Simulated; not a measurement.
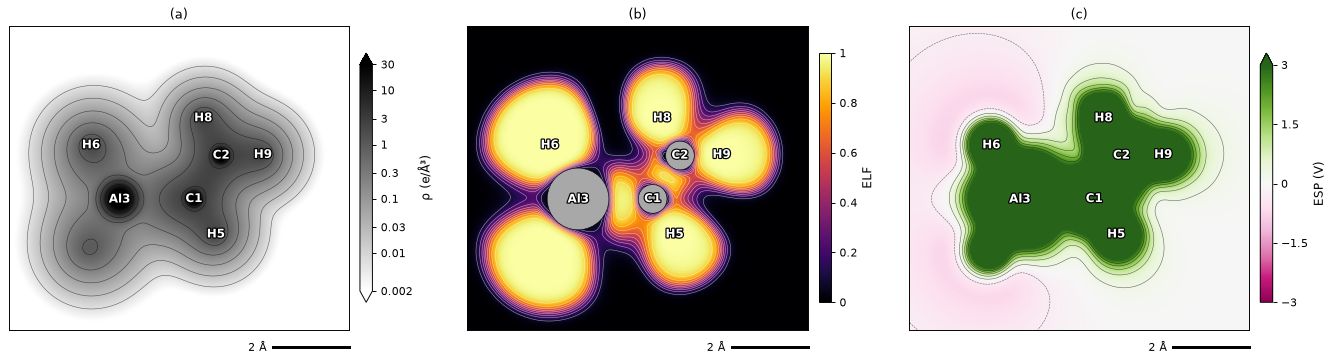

C2H5AlMg. (a) electron density; (b) electron localisation function; (c) electrostatic potential on the plane of atoms C2, C1 and Al3. Grey discs cover the atomic cores in the ELF map.

Geometry: B3LYP/6-31G*.

The calculation used isolated molecule in a Gaussian basis; Kohn-Sham density functional theory, functional PBE0.

```xyz
9

C     0.3049    0.1851    0.3686
C    -0.6167    0.6838    1.2130
Al    0.0497    0.1853   -1.5736
Mg    1.7687    2.7748   -2.1415
H     1.1918   -0.2592    0.8300
H    -1.2861    0.8429   -2.1489
H     0.9999   -0.6804   -2.5196
H    -1.5354    1.1495    0.8549
H    -0.5084    0.6542    2.2991
```

Question: Interpret the plot.

Answer: The plane passes through C, Al and H nuclei.
C–C (1.35 Å): ρ is about 2.3 e/Å³ halfway; the ELF peaks at about 0.90 between the atoms, as expected for localised, covalent bonding.
C–Al (1.96 Å): the density is about 0.71 e/Å³ at the midpoint; the ELF peaks at about 0.95 between the atoms: a shared but strongly polarised pair.
C–H (1.09 Å): the density is about 2 e/Å³ at the midpoint; the ELF climbs to about 1 towards the hydrogen, as it does in any bond to H; a covalent bond by its length.
Al–H (1.60 Å): ρ is about 0.54 e/Å³ halfway; the ELF climbs to about 1 towards the hydrogen.
Outside the dense part of the molecule the potential is most negative (−0.8 V) near H6.

Time and hardware: the run behind this (9 atoms in its input) took 6.9 s of wall time on 2 threads of Arm Neoverse V1. Launch command: `dft run input.yaml --threads 2 --pin off --max-ram 4350MiB --events-out events.jsonl --progress --plain --runs-dir runs`. The host was shared with other jobs. The program was a development build.
